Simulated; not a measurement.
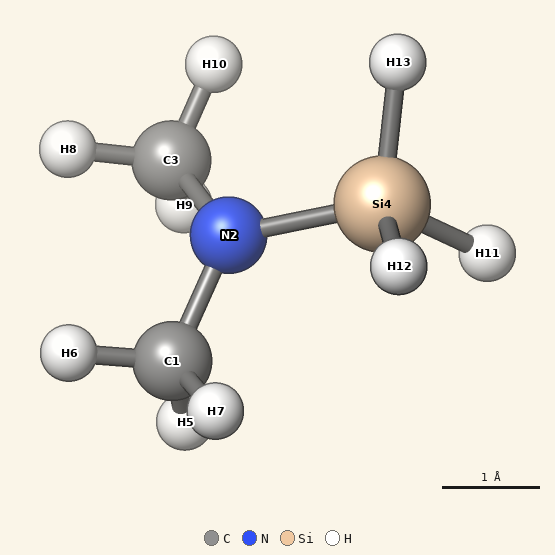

**Figure 1.** The structure as given in the input (ball-and-stick view, seen at a tilt; atoms are numbered from 1 in the order of the input).

# Run report: C$_{2}$H$_{9}$NSi (charge +1), geometry relaxation (part 1 of 2)

The run: geometry relaxation of C$_{2}$H$_{9}$NSi, charge +1, multiplicity 2. Method and program: B3LYP/def2-SVP, UKS.

The geometry comes from this level: PBE0-D4/def2-TZVP. Figures and captions count atoms from 1; the log counts them from 0 in places.

### The input
```yaml
crystal:
  periodic: [false, false, false]
  atoms:
    - {symbol: C, position_ang: [-0.853400, 1.051500, -0.567400]}
    - {symbol: "N", position_ang: [-0.064300, 0.101400, 0.176900]}
    - {symbol: C, position_ang: [1.257300, 0.576800, 0.503700]}
    - {symbol: Si, position_ang: [-0.404400, -1.580400, 0.101900]}
    - {symbol: H, position_ang: [-0.416100, 1.292500, -1.548500]}
    - {symbol: H, position_ang: [-0.947500, 1.991500, -0.009400]}
    - {symbol: H, position_ang: [-1.860700, 0.663700, -0.735400]}
    - {symbol: H, position_ang: [1.197400, 1.509100, 1.079000]}
    - {symbol: H, position_ang: [1.870100, 0.778300, -0.388400]}
    - {symbol: H, position_ang: [1.787100, -0.156700, 1.115700]}
    - {symbol: H, position_ang: [0.068700, -2.275300, -1.137100]}
    - {symbol: H, position_ang: [-1.879700, -1.752300, 0.167000]}
    - {symbol: H, position_ang: [0.265600, -2.234700, 1.256700]}
basis:
  gaussian:
    orbitals: def2-SVP
total_charge: 1
magnetization:
  spin_polarized: true
  initial_magnetization: 1
hamiltonian:
  xc: {name: B3LYP}
relax: {}
```

Run on 1 thread of Arm Neoverse V1, 24 GiB of memory available, shared host.

Launch command:
```bash
dft run in.yaml --threads 1 --pin off --max-ram 3480MiB --events-out events.jsonl --progress --plain --runs-dir runs
```

### What the program printed
```
The last accepted step is kept in runs//last_step.txt (removed where the run ends without a failure and the disk answers)
Functional definition: B3LYP
  name "B3LYP"
  parameter a0 = 0.2
  parameter ax = 0.72
  parameter ac = 0.81
  exchange = (1 - a0 - ax)*slater_x + ax*b88_x + a0*exact_x
  correlation = (1 - ac)*vwn_rpa_c + ac*lyp_c
1161 factors; integrals over basis functions are off by at most 5.7e-4 eV
mean field evaluation 1: about -11557.4911 eV, gradient 5.7e1 eV
mean field evaluation 2: about -11505.0230 eV, gradient 1.1e2 eV
mean field evaluation 4: about -11574.8709 eV, gradient 1.3e1 eV
mean field evaluation 8: about -11575.5860 eV, gradient 1.6e-1 eV
mean field evaluation 16: about -11575.5863 eV, gradient 1.3e-4 eV
mean field -11575.58631848 eV, -425.3949509899 hartree, gradient 5.2e-5 eV, S^2 0.755219; 0 other end points of the search recorded, 0 dependent functions left out
the calculation of the forces begins
reference -11575.58657904 eV, -425.3949605654 hartree; 21, 20 occupied and 84, 85 virtual orbitals, 1161 factors
relax step   1: F+E_penalty+E_count = -11575.58631848 eV  Δ(F+E_penalty+E_count) = +0.000e0 eV  max|allowed force component| = 3.829e0 eV/Å  Δτ_max = 0.0000 Å  (29 SCF iters, accepted)
these checks for a lower state are left out or cut short: starts, cluster_reference, orbital_swaps, neighbouring_geometries, increment
1161 factors; integrals over basis functions are off by at most 6.8e-4 eV
mean field -11575.94534574 eV, -425.4081449984 hartree, gradient 1.7e-5 eV, S^2 0.754792; 0 other end points of the search recorded, 0 dependent functions left out
[... from here on the field's lines of each further geometry are left out, up to the last ...]
relax step   2: F+E_penalty+E_count = -11575.94534574 eV  Δ(F+E_penalty+E_count) = -3.590e-1 eV  max|allowed force component| = 1.813e0 eV/Å  Δτ_max = 0.1640 Å  (31 SCF iters, accepted)
relax step   3: F+E_penalty+E_count = -11576.02253960 eV  Δ(F+E_penalty+E_count) = -7.719e-2 eV  max|allowed force component| = 4.778e-1 eV/Å  Δτ_max = 0.0511 Å  (31 SCF iters, accepted)
relax step   4: F+E_penalty+E_count = -11576.02119951 eV  Δ(F+E_penalty+E_count) = +1.340e-3 eV  max|allowed force component| = 4.303e-1 eV/Å  Δτ_max = 0.0822 Å  (30 SCF iters, rejected (line search))
relax step   5: F+E_penalty+E_count = -11576.03062438 eV  Δ(F+E_penalty+E_count) = -8.085e-3 eV  max|allowed force component| = 2.682e-2 eV/Å  Δτ_max = 0.0408 Å  (27 SCF iters, accepted)
relax step   6: F+E_penalty+E_count = -11576.03219621 eV  Δ(F+E_penalty+E_count) = -1.572e-3 eV  max|allowed force component| = 1.131e-2 eV/Å  Δτ_max = 0.0418 Å  (27 SCF iters, accepted)
relax step   7: F+E_penalty+E_count = -11576.02835036 eV  Δ(F+E_penalty+E_count) = +3.846e-3 eV  max|allowed force component| = 2.488e-1 eV/Å  Δτ_max = 0.1469 Å  (29 SCF iters, rejected (line search))
relax step   8: F+E_penalty+E_count = -11576.03224733 eV  Δ(F+E_penalty+E_count) = -5.111e-5 eV  max|allowed force component| = 8.902e-2 eV/Å  Δτ_max = 0.0456 Å  (27 SCF iters, accepted)
relax step   9: F+E_penalty+E_count = -11576.03473433 eV  Δ(F+E_penalty+E_count) = -2.487e-3 eV  max|allowed force component| = 4.199e-2 eV/Å  Δτ_max = 0.0650 Å  (26 SCF iters, accepted)
relax step  10: F+E_penalty+E_count = -11576.03288012 eV  Δ(F+E_penalty+E_count) = +1.854e-3 eV  max|allowed force component| = 1.477e-1 eV/Å  Δτ_max = 0.0991 Å  (29 SCF iters, rejected (line search))
relax step  11: F+E_penalty+E_count = -11576.02286041 eV  Δ(F+E_penalty+E_count) = +1.187e-2 eV  max|allowed force component| = 2.415e-1 eV/Å  Δτ_max = 0.0495 Å  (27 SCF iters, rejected (line search))
relax step  12: F+E_penalty+E_count = -11576.03550737 eV  Δ(F+E_penalty+E_count) = -7.730e-4 eV  max|allowed force component| = 1.031e-2 eV/Å  Δτ_max = 0.0247 Å  (28 SCF iters, accepted)
relax step  13: F+E_penalty+E_count = -11576.03611425 eV  Δ(F+E_penalty+E_count) = -6.069e-4 eV  max|allowed force component| = 3.948e-2 eV/Å  Δτ_max = 0.0551 Å  (26 SCF iters, accepted)
relax step  14: F+E_penalty+E_count = -11576.03636762 eV  Δ(F+E_penalty+E_count) = -2.534e-4 eV  max|allowed force component| = 3.072e-2 eV/Å  Δτ_max = 0.0161 Å  (26 SCF iters, accepted)
relax step  15: F+E_penalty+E_count = -11576.03672803 eV  Δ(F+E_penalty+E_count) = -3.604e-4 eV  max|allowed force component| = 2.683e-2 eV/Å  Δτ_max = 0.0421 Å  (27 SCF iters, accepted)
relax step  16: F+E_penalty+E_count = -11576.03689528 eV  Δ(F+E_penalty+E_count) = -1.672e-4 eV  max|allowed force component| = 8.932e-3 eV/Å  Δτ_max = 0.0230 Å  (28 SCF iters, accepted)
the calculation of the forces begins
reference -11576.03719241 eV, -425.4115203013 hartree; 21, 20 occupied and 84, 85 virtual orbitals, 1161 factors
relax step  17: F+E_penalty+E_count = -11576.03692786 eV  Δ(F+E_penalty+E_count) = -3.258e-5 eV  max|allowed force component| = 6.037e-3 eV/Å  Δτ_max = 0.0103 Å  (25 SCF iters, accepted)
1161 factors; integrals over basis functions are off by at most 6.9e-4 eV
mean field evaluation 128: about -11576.0369 eV, gradient 7.1e-5 eV
```

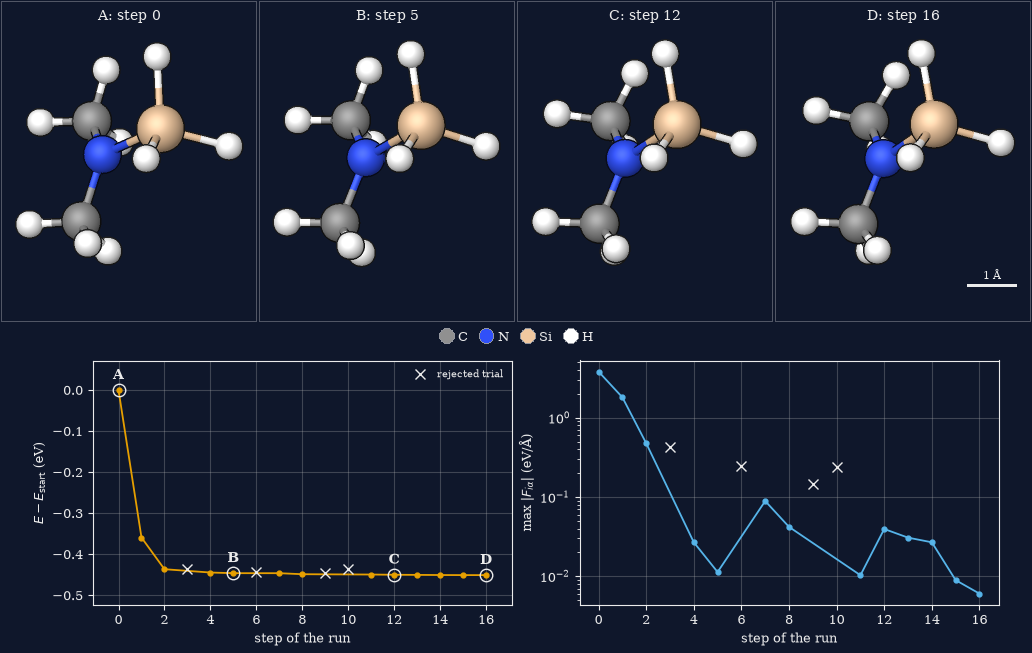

**Figure 2.** Frames of the relaxation (ball-and-stick view, seen at a tilt) above the curves, on which the letters mark them (the first geometry is step 0 here and step 1 in the log).

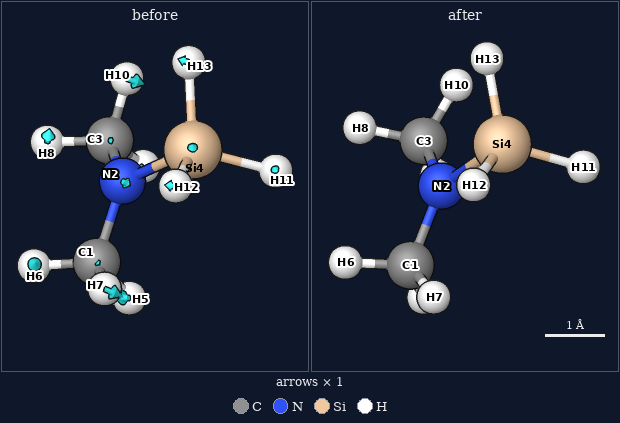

**Figure 3.** Before (left) and after (right) the relaxation, at one scale (ball-and-stick view, seen at a tilt). The teal arrows give the displacements, at true length. After 16 geometry steps the energy has fallen by 0.451 eV. Largest force component: 3.8 eV/Å at the start, 0.006 eV/Å at the end. The line search rejected the trial steps at points 3, 6, 9, 10 (counted from 0) and went back. The largest moves after the best rigid fit, 0.38 Å, are those of H7 and H10. Largest moves by element: H 0.38 Å, N 0.21 Å, Si 0.18 Å, C 0.09 Å. Distances before and after: N2–Si4 1.717 → 1.867 Å, C1–H6 1.097 → 1.110 Å, Si4–H11 1.497 → 1.485 Å, Si4–H12 1.487 → 1.478 Å. Among the angles that change: N2–Si4–H11 115.3° → 102.4°, H11–Si4–H12 107.2° → 114.0°, H12–Si4–H13 111.2° → 116.0°. (Atoms are counted from 1 in the order of the input.)

```
mean field -11576.03692786 eV, -425.4115105792 hartree, gradient 1.5e-5 eV, S^2 0.754628; 1 other end points of the search recorded, 0 dependent functions left out
the calculation of the forces begins
reference -11576.03719241 eV, -425.4115203013 hartree; 21, 20 occupied and 84, 85 virtual orbitals, 1161 factors
Total energy: -11576.03719241 eV, -425.4115203013 hartree
Atom 0 at    -0.843773     1.043017    -0.653485 Å, force     0.003548     0.001364     0.002313 eV/Å
Atom 1 at     0.026206     0.086007    -0.008366 Å, force     0.001110     0.001704    -0.001569 eV/Å
Atom 2 at     1.316049     0.557187     0.442441 Å, force    -0.003147     0.002974    -0.001155 eV/Å
Atom 3 at    -0.489288    -1.693427     0.219140 Å, force     0.001965     0.006037    -0.000984 eV/Å
Atom 4 at    -0.291459     1.592419    -1.436384 Å, force    -0.003464    -0.001266     0.002749 eV/Å
Atom 5 at    -1.169847     1.794659     0.094885 Å, force     0.000290    -0.003679    -0.004673 eV/Å
Atom 6 at    -1.731604     0.557505    -1.078085 Å, force     0.003040     0.000989     0.002234 eV/Å
Atom 7 at     1.166449     1.268113     1.281237 Å, force     0.002238    -0.004248    -0.003766 eV/Å
Atom 8 at     1.819762     1.118482    -0.364416 Å, force    -0.000795    -0.001946     0.004259 eV/Å
Atom 9 at     1.948528    -0.270362     0.787997 Å, force    -0.003035     0.002431    -0.000837 eV/Å
Atom 10 at     0.002628    -2.329615    -1.029535 Å, force    -0.001156    -0.000929     0.001796 eV/Å
Atom 11 at    -1.962323    -1.633190     0.322746 Å, force     0.001316    -0.002062     0.000611 eV/Å
Atom 12 at     0.228773    -2.125394     1.436524 Å, force    -0.001909    -0.001370    -0.000976 eV/Å
Dipole moment:     0.066036     0.263293    -0.013423 e Å
```

### Trajectory as extended XYZ (Å, eV, eV/Å), 17 frames, from step=1 to step=17
```
13
Properties=species:S:1:pos:R:3:forces:R:3 step=1 energy=-11575.58632
C    -0.8534    1.0515   -0.5674   -1.0602   0.0262   0.3340
N    -0.0643    0.1014    0.1769    1.3758   2.7266  -1.5011
C     1.2573    0.5768    0.5037    0.3111  -0.2828   1.0273
Si   -0.4044   -1.5804    0.1019   -1.2321  -3.8286   0.7333
H    -0.4161    1.2925   -1.5485    0.3829  -0.0489  -0.1132
H    -0.9475    1.9915   -0.0094    0.1424   0.2439   0.1172
H    -1.8607    0.6637   -0.7354   -0.1994  -0.1060  -0.0746
H     1.1974    1.5091    1.0790   -0.0826   0.2953   0.0037
H     1.8701    0.7783   -0.3884   -0.1324   0.0666  -0.3730
H     1.7871   -0.1567    1.1157    0.1269  -0.1796   0.0912
H     0.0687   -2.2753   -1.1371    0.2255   0.5619  -0.1949
H    -1.8797   -1.7523    0.1670    0.0657   0.2637  -0.0272
H     0.2656   -2.2347    1.2567    0.0764   0.2617  -0.0226
13
Properties=species:S:1:pos:R:3:forces:R:3 step=2 energy=-11575.94535
C    -0.8805    1.0460   -0.5895   -0.0022   0.0138   0.1008
N     0.0031    0.0706    0.0305    0.3443   1.6755   0.0645
C     1.2869    0.5585    0.5104   -0.0722   0.0293   0.0644
Si   -0.4352   -1.6479    0.1327   -0.3686  -1.8132  -0.0761
H    -0.4728    1.3361   -1.5780    0.0558  -0.0012  -0.0158
H    -0.9255    1.9644    0.0240    0.0719  -0.0539  -0.0237
H    -1.8949    0.6488   -0.7237    0.0511  -0.0896  -0.0292
H     1.1505    1.4975    1.0775   -0.0383  -0.0288  -0.0794
H     1.9379    0.7939   -0.3547   -0.0179   0.0153  -0.0527
H     1.7910   -0.1802    1.1467   -0.0352  -0.0703  -0.0729
H     0.0906   -2.2182   -1.1549   -0.0519   0.1298   0.1597
H    -1.9203   -1.7037    0.1857    0.1647   0.0667   0.0479
H     0.2892   -2.2005    1.3080   -0.1016   0.1267  -0.0875
13
Properties=species:S:1:pos:R:3:forces:R:3 step=3 energy=-11576.02254
C    -0.8759    1.0588   -0.5883    0.0457  -0.1165   0.0601
N    -0.0061    0.0919    0.0580    0.1388   0.4778  -0.0618
C     1.2880    0.5722    0.5098   -0.1109  -0.0813  -0.0195
Si   -0.4474   -1.6975    0.1348   -0.0661  -0.4474  -0.0676
H    -0.4291    1.3494   -1.5623   -0.0088   0.0023   0.0414
H    -0.9395    1.9756    0.0251   -0.0054  -0.0224  -0.0281
H    -1.8779    0.6423   -0.7607    0.0537   0.0207   0.0045
H     1.1609    1.5032    1.0910    0.0170  -0.0274  -0.0167
H     1.9072    0.8240   -0.3768   -0.0267   0.0064   0.0323
H     1.8085   -0.1868    1.1099   -0.0248   0.0384  -0.0354
H     0.0908   -2.2230   -1.1575   -0.0482   0.0713   0.1264
H    -1.9259   -1.7260    0.2091    0.0546   0.0307   0.0009
H     0.2664   -2.2189    1.3226   -0.0191   0.0473  -0.0365
13
Properties=species:S:1:pos:R:3:forces:R:3 step=4 energy=-11576.02120 accepted=F
C    -0.8782    1.0501   -0.5992   -0.1240   0.2252  -0.1565
N     0.0058    0.1193    0.0468   -0.1328  -0.4303   0.0707
C     1.2947    0.5614    0.5034    0.2645   0.1379   0.0406
Si   -0.4532   -1.6920    0.1486    0.0226   0.0236  -0.0339
H    -0.4236    1.3918   -1.5535    0.0139   0.0020   0.0559
H    -1.0192    1.9559    0.0218    0.0469  -0.0538   0.0034
H    -1.8526    0.5884   -0.8156    0.0730   0.0574   0.0278
H     1.1989    1.4571    1.1474   -0.0459  -0.0330  -0.0437
H     1.9121    0.8666   -0.3683   -0.0501   0.0164   0.0234
H     1.8192   -0.2373    1.0477   -0.0405   0.0827  -0.0298
H     0.0789   -2.2216   -1.1333   -0.0031  -0.0101   0.0016
H    -1.9269   -1.6908    0.2280   -0.0285  -0.0054   0.0120
H     0.2642   -2.1835    1.3410    0.0039  -0.0126   0.0285
```

Timing: the run behind this (13 atoms in its input) needed 2.1 min on one thread of Arm Neoverse V1. The machine was shared, so the time is rough. The program was a development build.
